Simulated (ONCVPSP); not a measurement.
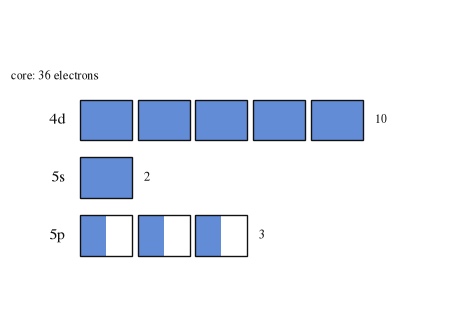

**Figure 1.** The valence shells of the reference configuration: a box for each of the 2l + 1 orbitals, shaded by the share of the shell that is filled, with the electron count at the right. The shells are those of the unaltered input.

# Pseudopotential generation, with input and output: Sb

- system: antimony (Sb, Z = 51), core [Kr], reference valence 4d10 5s2 5p3, valence charge 15. (This line and the method describe the unaltered input from which the odd one was made.)
- method: ONCV potential, PBEsol, scalar-relativistic, made with ONCVPSP 4.0.1

**The input**
```
# ATOM AND REFERENCE CONFIGURATION
# atsym  z   nc   nv     iexc    psfile
  Sb 51.00    8    3  -116133      upf
#
#   n    l    f
    1    0    2.00
    2    0    2.00
    2    1    6.00
    3    0    2.00
    3    1    6.00
    3    2   10.00
    4    0    2.00
    4    1    6.00
    4    2   10.00
    5    0    2.00
    5    1    3.00
#
# PSEUDOPOTENTIAL AND OPTIMIZATION
# lmax
    3
#
#   l,   rc,      ep,       ncon, nbas, qcut
    0    2.05    0.00    4    8    3.10
    1    2.20    0.00    3    7    4.30
    2    1.20    0.00    4    5   11.00
    3    1.90    0.12    3    8    6.50
#
# LOCAL POTENTIAL
# lloc, lpopt,  rc(5),   dvloc0
    4    4    1.15    2.00
#
# VANDERBILT-KLEINMAN-BYLANDER PROJECTORs
# l, nproj, debl
    0    3    0.50
    1    1    2.10
    2    2    2.70
    3    2    1.90
#
# MODEL CORE CHARGE
# icmod, fcfact, rcfact
    3    5.50    1.55
#
# LOG DERIVATIVE ANALYSIS
# epsh1, epsh2, depsh
   -3.00    5.00    0.02
#
# OUTPUT GRID
# rlmax, drl
    6.00    0.01
#
# TEST CONFIGURATIONS
# ncnf
    4
# nvcnf
#   n    l    f
    3
    4    2   10.00
    5    0    2.00
    5    1    2.00
#
    3
    4    2   10.00
    5    0    2.00
    5    1    1.00
#
    3
    4    2   10.00
    5    0    2.00
    5    1    0.00
#
    3
    4    2   10.00
    5    0    1.00
    5    1    4.00
#
```

Command:
```bash
oncvpsp.x < Sb.dat > Sb.out
```

**Log (extracts)**
```
ONCVPSP  (Optimized Norm-Conservinng Vanderbilt PSeudopotential)
scalar-relativistic version 4.0.1

ONCVPSP  (Optimized Norm-Conservinng Vanderbilt PSeudopotential)
scalar-relativistic version 4.0.1 03/01/2019

While it is not required under the terms of the GNU GPL, it is
suggested that you cite D. R. Hamann, Phys. Rev. B 88, 085117 (2013)
in any publication utilizing these pseudopotentials.

test_data: must have ncon+3 <= nbas <= ncon+5, l=   2
 for nproj=2
ERROR: test_data found   1 ERROR; stopping
```

**What the run reported**

- outcome: refused by the program
- hardware: 1 CPU thread, shared host

**What went wrong**

This input holds a deliberate fault: nbas of l = 2 set to 5. The generator stopped with the message “test_data: must have ncon+3 <= nbas <= ncon+5, l= 2”. In words: the input breaks a rule of the program on the basis size: nbas must lie between ncon + 3 and ncon + 5.

Timing: the ONCVPSP run behind this lasted 0.01 s of wall time on one thread (processor not recorded).
